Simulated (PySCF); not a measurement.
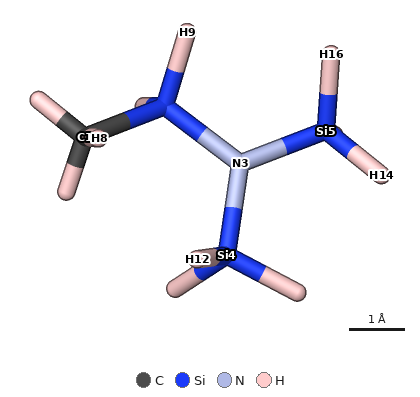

Figure 1. The input geometry (stick view, seen at a tilt; atoms are numbered from 1 in the order of the input).

## Run report: CH11NSi3, NMR shielding calculation

CH11NSi3, computed with GIAO mPW1PW91/pcSseg-1 NMR shielding, non-relativistic, gas phase (PySCF 2.14.0).

Some settings of this run were made unusual or wrong on purpose. The geometry comes from this level: GFN2-xTB. Figures and captions count atoms from 1; the log counts them from 0 in places.

## The input
```
{"job": {"kind": "nmr", "xc": "mPW1PW91", "basis": "pcSseg-1", "pop": false, "scf": {"aux": "def2-universal-jfit", "max_cycle": 91}}, "charge": 0, "multiplicity": 1}
C     -2.230315    -0.774940     0.261963
Si    -1.050887     0.622322    -0.220790
N      0.587179     0.255865     0.264943
Si     1.109664    -1.407163     0.359881
Si     1.720134     1.577748     0.364082
H     -3.248561    -0.520544    -0.014784
H     -1.973349    -1.704307    -0.235677
H     -2.214755    -0.957475     1.331802
H     -1.442037     1.860734     0.461288
H     -1.087946     0.824648    -1.678342
H      0.798847    -2.092846    -0.898988
H      0.414349    -2.057975     1.474035
H      2.552281    -1.417469     0.589168
H      2.843923     1.138928     1.187695
H      2.176716     1.952683    -0.978963
H      1.037158     2.708735     0.988758
```

The first line tells a small driver script what to run in PySCF; the rest is the geometry in Å.

Launched with:
```bash
OMP_NUM_THREADS=1 python <driver script> task.json out
```

## Output
```
final grid: 117072 points
cycle   1  E = -966.6347341085  dE =  6.653e-02  |g| = 5.728e-01  |ddm| = 3.508e+00
cycle   2  E = -966.5665758129  dE =  6.816e-02  |g| = 7.726e-01  |ddm| = 1.080e+00
cycle   3  E = -966.6972948566  dE = -1.307e-01  |g| = 1.173e-01  |ddm| = 7.614e-01
cycle   4  E = -966.7001355966  dE = -2.841e-03  |g| = 2.865e-02  |ddm| = 1.249e-01
cycle   5  E = -966.7003347841  dE = -1.992e-04  |g| = 8.262e-03  |ddm| = 2.993e-02
cycle   6  E = -966.7003498462  dE = -1.506e-05  |g| = 7.570e-04  |ddm| = 7.900e-03
cycle   7  E = -966.7003500238  dE = -1.776e-07  |g| = 1.880e-04  |ddm| = 1.349e-03
cycle   8  E = -966.7003500326  dE = -8.818e-09  |g| = 4.050e-05  |ddm| = 2.681e-04
cycle   9  E = -966.7003500331  dE = -4.331e-10  |g| = 6.666e-06  |ddm| = 6.616e-05
converged SCF energy = -966.7003500331

GIAO shielding tensors (ppm)
atom      isotropic    diamagn.    paramagn.     s11        s22        s33       span
  0 C      189.706     255.519     -65.813    184.018    188.621    196.478     12.460
  1 Si     364.775     880.955    -516.180    318.357    354.431    421.536    103.180
  2 N      275.955     333.393     -57.437    263.835    277.334    286.697     22.862
  3 Si     389.574     880.145    -490.571    351.646    362.500    454.577    102.931
  4 Si     383.277     879.093    -495.816    330.994    356.654    462.184    131.191
  5 H       31.654      29.311       2.344     27.382     27.899     39.682     12.300
  6 H       31.141      32.273      -1.132     26.626     29.806     36.991     10.365
  7 H       31.188      31.849      -0.661     26.995     29.050     37.519     10.524
  8 H       26.854      31.053      -4.199     22.920     26.106     31.537      8.616
  9 H       26.832      30.759      -3.927     22.933     25.395     32.169      9.236
 10 H       27.044      30.696      -3.652     23.752     25.002     32.378      8.626
 11 H       27.094      30.943      -3.849     23.247     25.774     32.261      9.014
 12 H       27.120      30.353      -3.233     23.523     26.027     31.810      8.287
 13 H       27.021      29.643      -2.622     23.364     25.707     31.993      8.629
 14 H       27.026      29.320      -2.294     23.265     24.825     32.987      9.722
 15 H       26.995      29.680      -2.685     23.470     25.565     31.949      8.478
```

## What the run reported

```csv
quantity,value
outcome,converged
total energy,−966.700350 hartree
HOMO,−7.43 eV
LUMO,0.09 eV
dipole moment,0.61 D
"isotropic shielding, C",189.7 ppm
"isotropic shielding, Si",364.8 to 389.6 ppm
"isotropic shielding, N",276.0 ppm
"isotropic shielding, H",26.8 to 31.7 ppm
hardware,"1 CPU thread, shared host"
wall time,12 s
peak memory,0.57 GiB
```

Some settings of this run were drawn to be unusual or wrong. It converged; results that depend on the unusual settings are not reference values.

Hardware used: one thread of Arm Neoverse V1. The machine was shared with other jobs.
